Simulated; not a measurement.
**Run report: Y, geometry relaxation**

Y (Pm-3m, 1 atom in the cell), computed with DFT, PBEsol, PAW with the program's default frozen-core files, scalar-relativistic, no spin polarisation.

The structure was built on a prototype by a generator; it need not be a known phase. It belongs to a series of runs on one base structure; here: cell relaxed at zero pressure. Figures and captions count atoms from 1; the log counts them from 0 in places.

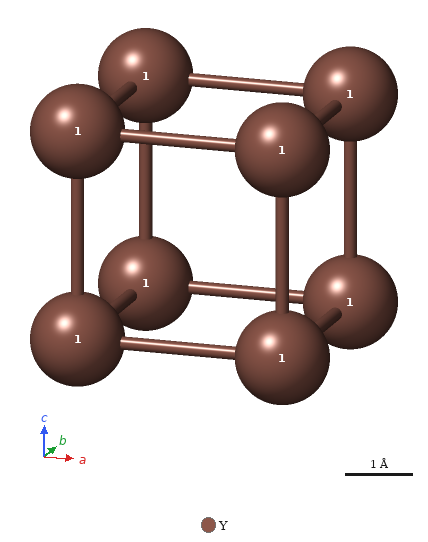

Figure 1. The starting structure (ball-and-stick view of the cell of the calculation, seen slightly off an axis; atoms are numbered from 1 in the order of the input). An atom can appear more than once, as a periodic image. Near neighbours in the periodic cell (some may lie outside the picture): Y has 6 Y at 3.24 Å.

### Input
```yaml
crystal:
  lattice:
    - [3.2357144987, 0.0, 0.0]
    - [0.0, 3.2357144987, 0.0]
    - [0.0, 0.0, 3.2357144987]
  atoms:
    - { symbol: "Y", position: [0.0, 0.0, 0.0] }
kpoints:
  mp_grid: { grid: [12, 12, 12] }
scf:
  occupations: { method: fermi_dirac, width: 0.08 }
hamiltonian:
  xc: pbesol
  pseudopotentials: { kind: paw }
output:
  forces: true
  stress: true
relax:
  f_tol: 0.005
  max_steps: 40
  cell: {}
```

Launched with:
```bash
dft run input.yaml --threads 1 --pin off --max-ram 2048MiB --backend cpu --events-out ev --progress --plain --runs-dir out
```

### Output
```
Engine: dft, x86_64-unknown-linux-gnu
Pseudopotentials: kind: paw
Pseudopotential: Y, paw, valence charge 11, recommended cutoff 420 eV (normal), Y.paw
Functional definition: PBEsol
  exchange = pbesol_x
  correlation = pbesol_c
Crystal: 1 atoms, lattice volume = 33.877 Å³
Basis set: ecut = 420 eV, 691 PW (Γ), exchange–correlation on 48×48×48 points (8 copies of the dense FFT grid, shifted against one another)
Bands: 10, of which v1, the nominal top of the filled ones, is band 6 counted from 1 (5 counted from 0)
Symmetry: 48 space group operations
Space group: Pm-3m (ITA 221), of the structure as read, at distance tolerance 3.2e-5 Å
k-points: 84 of 1728
Non-local potential: Y, projectors of the file, l = 0: 3, l = 1: 2, l = 2: 2, l = 3: 1
PAW form: soft (Blöchl's): semilocal exchange-correlation on the pseudo side does not see the compensation charge
PAW frozen core: Y, regenerated for the run's functional, and the local potential with it (the file was generated under x = pbe(κ = 0.804, μ = 0.2195149727645171), c = pbe(β = 0.06672455060314922))
PAW one-centre angular grid: Y, 590 points (default); XC on 64 Gauss nodes
Initial density: superposition of atomic densities (neutral atoms: chi_scale 0, normalization atom), corrected by the library's trained network
Initial wavefunctions: pseudopotential atomic-orbital guess
Functional: x = pbesol(κ = 0.804, μ = 0.12345679012345678), c = pbesol(β = 0.046)
SCF iter   1: F=—  HF=-3794.301469 eV  |F-HF|=—  |Δ(HF+E_count)|=         —  Δρ=5.83e-3  dr2=1.41e-2  ethr=1.77e-3  ⟨swp⟩=5.1  Hψ=4884  notcnv=0
preconditioner: auto → none  [metal: Δε(μ)=0.032 eV  Ē_g=3.954 eV  σ=0.080 eV  W_gap=0.10  n_scr=6 (ndim 8)  ℏωp=11.1 eV  f_vac=0.000  D(μ)=2.74/eV (n_scr^D=26)  sad-step TF]
SCF iter   2: F=—  HF=-3794.299833 eV  |F-HF|=—  |Δ(HF+E_count)|=   1.64e-3  Δρ=3.69e-3  dr2=6.42e-3  ethr=1.28e-4  ⟨swp⟩=1.0  Hψ=1512  notcnv=0
SCF iter   3: F=—  HF=-3794.298435 eV  |F-HF|=—  |Δ(HF+E_count)|=   1.40e-3  Δρ=5.35e-4  dr2=6.77e-5  ethr=5.84e-5  ⟨swp⟩=2.0  Hψ=988  notcnv=0
SCF iter   4: F=—  HF=-3794.298426 eV  |F-HF|=—  |Δ(HF+E_count)|=   8.71e-6  Δρ=1.52e-4  dr2=1.00e-5  ethr=6.15e-7  ⟨swp⟩=2.0  Hψ=1332  notcnv=0
SCF iter   5: F=—  HF=-3794.298423 eV  |F-HF|=—  |Δ(HF+E_count)|=   3.44e-6  Δρ=5.26e-5  dr2=1.11e-6  ethr=9.11e-8  ⟨swp⟩=2.5  Hψ=1189  notcnv=0
SCF iter   6: F=-3794.298422 eV  HF=-3794.298422 eV  |F-HF|=1.46e-8  |Δ(HF+E_count)|=   4.47e-7  Δρ=7.70e-6  dr2=1.93e-8  ethr=9.09e-10  ⟨swp⟩=2.7  Hψ=3141  notcnv=0
SCF 1 converged in 6 iterations: F = -3794.298422 eV  dr2 = 1.93e-8
  greatest PAW one-centre occupation: 0.993 electrons in one spin orbital (limit 2), on the Y atom at site 0 (counted from 0), in its partial waves of l = 0
relax step   1: F+E_penalty+E_count = -3794.29842229 eV  Δ(F+E_penalty+E_count) = +0.000e0 eV  max|allowed force component| = 0.000e0 eV/Å  Δτ_max = 0.0000 Å  P = -1.030 GPa  Ω = 33.877 Å³  (6 SCF iters, dr2 threshold 1.00e-7 eV, accepted)
Crystal: 1 atoms, lattice volume = 32.939 Å³
Basis set: ecut = 420 eV, 619 PW (Γ), exchange–correlation on 48×48×48 points (8 copies of the dense FFT grid, shifted against one another)
Initial density: handed on by an earlier stage of this run
Initial wavefunctions: those handed on with the density
iter 1 solved again at ethr=5.84e-7 eV; its pass at ethr=3.10e-3 eV (dr2=6.42e-5 eV) is discarded
SCF iter   1: F=—  HF=-3794.302495 eV  |F-HF|=—  |Δ(HF+E_count)|=         —  Δρ=5.64e-4  dr2=6.04e-5  ethr=5.84e-7  ⟨swp⟩=2.4  Hψ=6482  notcnv=0
preconditioner: auto → none  [metal: Δε(μ)=0.004 eV  Ē_g=4.080 eV  σ=0.080 eV  W_gap=0.01  n_scr=6 (ndim 8)  ℏωp=11.2 eV  f_vac=0.000  D(μ)=2.65/eV (n_scr^D=26)]
SCF iter   2: F=—  HF=-3794.302489 eV  |F-HF|=—  |Δ(HF+E_count)|=   6.28e-6  Δρ=2.28e-4  dr2=9.50e-6  ethr=5.49e-7  ⟨swp⟩=1.0  Hψ=840  notcnv=0
SCF iter   3: F=—  HF=-3794.302490 eV  |F-HF|=—  |Δ(HF+E_count)|=   4.50e-7  Δρ=2.96e-5  dr2=1.10e-7  ethr=8.63e-8  ⟨swp⟩=2.0  Hψ=1276  notcnv=0
SCF iter   4: F=-3794.302490 eV  HF=-3794.302490 eV  |F-HF|=1.28e-9  |Δ(HF+E_count)|=   6.85e-8  Δρ=6.77e-6  dr2=8.09e-9  ethr=9.09e-10  ⟨swp⟩=4.0  Hψ=2325  notcnv=0
SCF 2 converged in 4 iterations: F = -3794.302490 eV  dr2 = 8.09e-9
relax step   2: F+E_penalty+E_count = -3794.30248960 eV  Δ(F+E_penalty+E_count) = -4.067e-3 eV  max|allowed force component| = 0.000e0 eV/Å  Δτ_max = 0.0000 Å  P = -0.340 GPa  Ω = 32.939 Å³  energy of the carried Pulay correction = +1.307e-5 eV  (4 SCF iters, dr2 threshold 1.00e-7 eV, accepted)
Crystal: 1 atoms, lattice volume = 32.494 Å³
iter 1 solved again at ethr=1.23e-7 eV; its pass at ethr=3.10e-3 eV (dr2=1.36e-5 eV) is discarded
SCF iter   1: F=—  HF=-3794.302950 eV  |F-HF|=—  |Δ(HF+E_count)|=         —  Δρ=2.87e-4  dr2=1.50e-5  ethr=1.23e-7  ⟨swp⟩=2.1  Hψ=6093  notcnv=0
preconditioner: auto → none  [metal: Δε(μ)=0.007 eV  Ē_g=4.128 eV  σ=0.080 eV  W_gap=0.02  n_scr=6 (ndim 8)  ℏωp=11.3 eV  f_vac=0.000  D(μ)=2.60/eV (n_scr^D=26)]
SCF iter   2: F=—  HF=-3794.302948 eV  |F-HF|=—  |Δ(HF+E_count)|=   1.49e-6  Δρ=1.15e-4  dr2=2.38e-6  ethr=1.23e-7  ⟨swp⟩=2.0  Hψ=1239  notcnv=0
SCF iter   3: F=-3794.302949 eV  HF=-3794.302949 eV  |F-HF|=1.44e-8  |Δ(HF+E_count)|=   1.96e-7  Δρ=1.55e-5  dr2=3.03e-8  ethr=9.09e-10  ⟨swp⟩=3.3  Hψ=3093  notcnv=0
SCF 3 converged in 3 iterations: F = -3794.302949 eV  dr2 = 3.03e-8
relax step   3: F+E_penalty+E_count = -3794.30294869 eV  Δ(F+E_penalty+E_count) = -4.591e-4 eV  max|allowed force component| = 0.000e0 eV/Å  Δτ_max = 0.0000 Å  P = +0.018 GPa  Ω = 32.494 Å³  energy of the carried Pulay correction = +1.939e-5 eV  (3 SCF iters, dr2 threshold 1.00e-7 eV, accepted)
Initial wavefunctions: pseudopotential atomic-orbital guess (no wavefunctions were taken with the density)
iter 1 solved again at ethr=4.88e-8 eV; its pass at ethr=3.10e-3 eV (dr2=5.37e-6 eV) is discarded
SCF iter   1: F=—  HF=-3794.302928 eV  |F-HF|=—  |Δ(HF+E_count)|=         —  Δρ=1.93e-5  dr2=3.37e-8  ethr=4.88e-8  ⟨swp⟩=3.0  Hψ=7510  notcnv=0
SCF iter   2: F=—  HF=-3794.302928 eV  |F-HF|=—  |Δ(HF+E_count)|=   1.94e-8  Δρ=9.40e-6  dr2=6.48e-9  ethr=3.06e-10  ⟨swp⟩=2.3  Hψ=1126  notcnv=0
SCF iter   3: F=—  HF=-3794.302928 eV  |F-HF|=—  |Δ(HF+E_count)|=   7.68e-9  Δρ=1.81e-6  dr2=3.91e-10  ethr=5.89e-11  ⟨swp⟩=2.0  Hψ=1327  notcnv=0
SCF iter   4: F=-3794.302928 eV  HF=-3794.302928 eV  |F-HF|=1.82e-12  |Δ(HF+E_count)|=  1.61e-10  Δρ=6.55e-8  dr2=4.74e-13  ethr=1.00e-12  ⟨swp⟩=3.5  Hψ=3696  notcnv=0
SCF 4 converged in 4 iterations: F = -3794.302928 eV  dr2 = 4.74e-13
relax step   4: F+E_penalty+E_count = -3794.30292783 eV  Δ(F+E_penalty+E_count) = +2.085e-5 eV  max|allowed force component| = 0.000e0 eV/Å  Δτ_max = 0.0000 Å  P = +0.018 GPa  Ω = 32.494 Å³  stress off target by 1.79e-2 GPa  SCF on the basis re-selected at this cell (its energy is not comparable with the rows above)  (4 SCF iters)
```

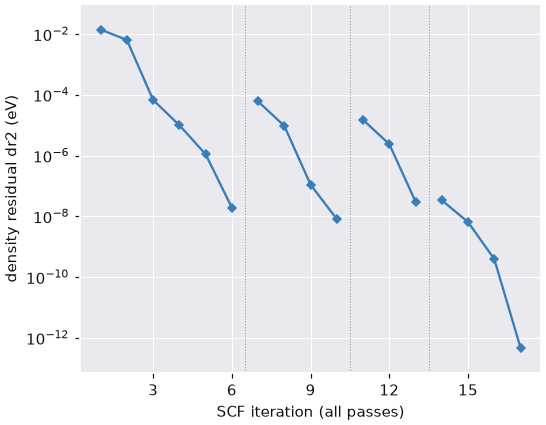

Figure 2. Convergence of the self-consistent field: density residual dr2 against the SCF iteration. The dotted lines part the SCF passes of the relaxation: geometry steps, rejected trials and re-solves on a re-selected basis. The passes take 6, 4, 3 and 4 iterations.

```
basis re-selected at this cell: Δ(F+E_penalty+E_count) = +2.085e-5 eV, ΔP = +0.000 GPa vs the last step (what re-selecting the basis moved, of the pressure what is left beyond the Pulay correction that the steps carried, after the strain that the cell walked since its last selection, with what the two solves' SCF thresholds leave and, on support functions, any second-order correction that the steps lacked; it is no measure of the basis error at this ecutwfc). This SCF's stress stands 1.79e-2 GPa from its target on what of the cell is left free (relax.cell.stress_tol is 5.00e-2 GPa) and its largest allowed force component is 0.00e0 eV/Å (relax.f_tol is 5.00e-3 eV/Å): within both
SCF converged after 4 iterations
Free energy (F): -3794.302928 eV
Harris-Foulkes:  -3794.302928 eV  (|F-HF|=1.82e-12)
Internal energy: -3794.250266 eV  (E = F + TS)
E sigma→0 (E₀):  -3794.276597 eV
Entropy (-TS):   -0.052662 eV (-52.662 meV/atom)
Fermi energy:    9.335457 eV
--- Per-component energies (eV) ---
  E_band       = -122.510093
  E_kinetic    = 306.037581
  E_local      = -638.099435  (includes V_loc(G=0)·N_el)
  E_nonlocal   = 52.410730
  E_hartree    = 204.955939
  E_xc         = -171.470550
  E_vxc        = -197.893462  (∫ρ·V_xc dr)
  E_paw        = -2773.634773  (= ΣΔE_a)
  E_vpaw       = -54.877388  (= ΣTr[D̂ρ^β])
  E_aug_tail   = 0.000002  (compensation charges beyond the density's cutoff)
  E_ewald      = -774.598533
  E_core_change = 0.148773  (= ΣΔE_core)
  E_smearing   = -0.052662  (= −TS)
  E_closure    = -0.000000  (closes the sum)
  Σ components = -3794.302928   (vs F -3794.302928, Δ=0.00e0)
--- Forces (eV/Å), atoms counted from 1 ---
  atom   1  Y      0.00000000     0.00000000     0.00000000
  max |Σ_I F_I| component: 1.64e-32 eV/Å
--- Stress (GPa, compression-positive) ---
        0.017917      -0.000000       0.000000
       -0.000000       0.017917       0.000000
        0.000000       0.000000       0.017917
  P = ⅓ Tr σ = 0.0179 GPa (0.179 kbar)
--- Relaxed structure (3 steps of the walk, 3 accepted, 1 SCFs on fresh bases) ---
  F+E_penalty+E_count = -3794.30292783 eV   max|allowed force component| = 0.000e0 eV/Å   (the final SCF, on the basis selected at the relaxed cell)
  cell:  # Å, volume = 32.4942 Å³
    - [3.191062985796443, -6.419766481290786e-35, 0.0]
    - [-6.419766481290786e-35, 3.191062985796443, 0.0]
    - [-6.419766481290786e-35, 0.0, 3.191062985796443]
  atoms:
    - { symbol: Y, position: [0.0, 0.0, 0.0] }
```

### Trajectory as extended XYZ (Å, eV, eV/Å), 4 frames, from step=1 to step=4
```
1
Lattice="3.2357 0.0000 0.0000 0.0000 3.2357 0.0000 0.0000 0.0000 3.2357" Properties=species:S:1:pos:R:3:forces:R:3 step=1 energy=-3794.29842 pressure_GPa=-1.03
Y     0.0000    0.0000    0.0000    0.0000   0.0000   0.0000
1
Lattice="3.2055 0.0000 0.0000 0.0000 3.2055 0.0000 0.0000 0.0000 3.2055" Properties=species:S:1:pos:R:3:forces:R:3 step=2 energy=-3794.30249 pressure_GPa=-0.34
Y     0.0000    0.0000    0.0000    0.0000   0.0000   0.0000
1
Lattice="3.1911 0.0000 0.0000 0.0000 3.1911 0.0000 0.0000 0.0000 3.1911" Properties=species:S:1:pos:R:3:forces:R:3 step=3 energy=-3794.30295 pressure_GPa=0.02
Y     0.0000    0.0000    0.0000    0.0000   0.0000   0.0000
1
Lattice="3.1911 0.0000 0.0000 0.0000 3.1911 0.0000 0.0000 0.0000 3.1911" Properties=species:S:1:pos:R:3:forces:R:3 step=4 energy=-3794.30293 pressure_GPa=0.02
Y     0.0000    0.0000    0.0000    0.0000   0.0000   0.0000
```

### Results in brief

| quantity | value |
| --- | --- |
| outcome | converged |
| space group (tolerance 0.01 Å) | Pm-3m (221) |
| electrons treated | 11 |
| free energy | −3794.3029 eV |
| Fermi energy | 9.335 eV |
| pressure | 0.02 GPa |
| final volume | 32.49 Å³ |
| largest force (length of the vector) at the end | under 0.001 eV/Å |
| final cell | a = 3.191 Å, b = 3.191 Å, c = 3.191 Å, α = 90.00°, β = 90.00°, γ = 90.00° |
| hardware | 1 thread of AMD EPYC (Zen 3), 32 GiB of memory available, shared host |
| wall time | 4.4 s |
| peak memory | 0.38 GiB |
